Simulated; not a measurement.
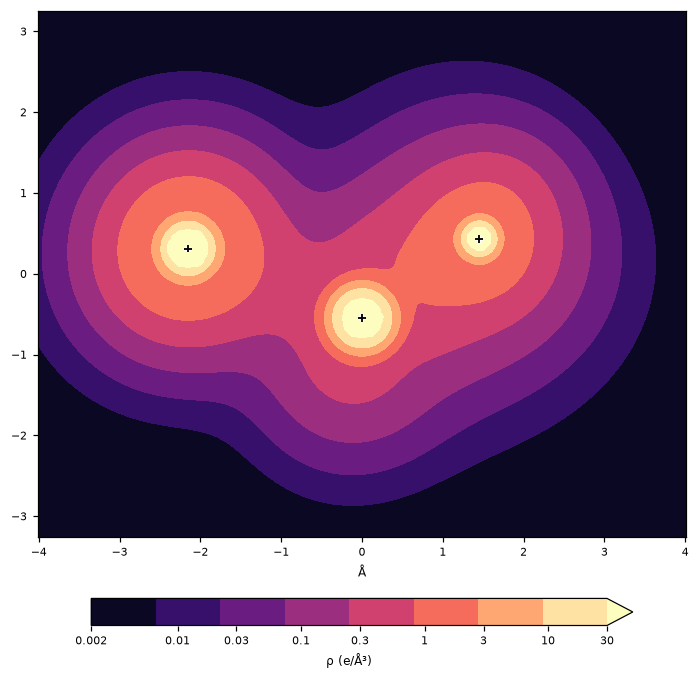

The total electron density on a plane through atoms (crosses mark nuclei in the plane).

The calculation used isolated molecule in a Gaussian basis; Kohn-Sham density functional theory, functional PBE0.

Candidates:
A. CH2AlKSi
B. CH4ClSi (charge −1)
C. C2H5AlBr (doublet)

**Which candidate gave the map?**

Candidate B: CH4ClSi on the plane of atoms C1, Si3 and Cl2, which holds C, Cl and Si. C–Si (1.75 Å): the density is about 1.1 e/Å³ at the midpoint. Si–Cl (2.32 Å): ρ is about 0.54 e/Å³ halfway, with its minimum of 0.41 e/Å³ about 0.8 Å from Si.

Timing: 3 timed runs behind this needed 1.6 to 8.4 s of wall time each, on 2 threads of Intel Xeon 6975P-C (Granite Rapids) or Intel Xeon Platinum 8581C (Emerald Rapids). Shared hosts; development build.
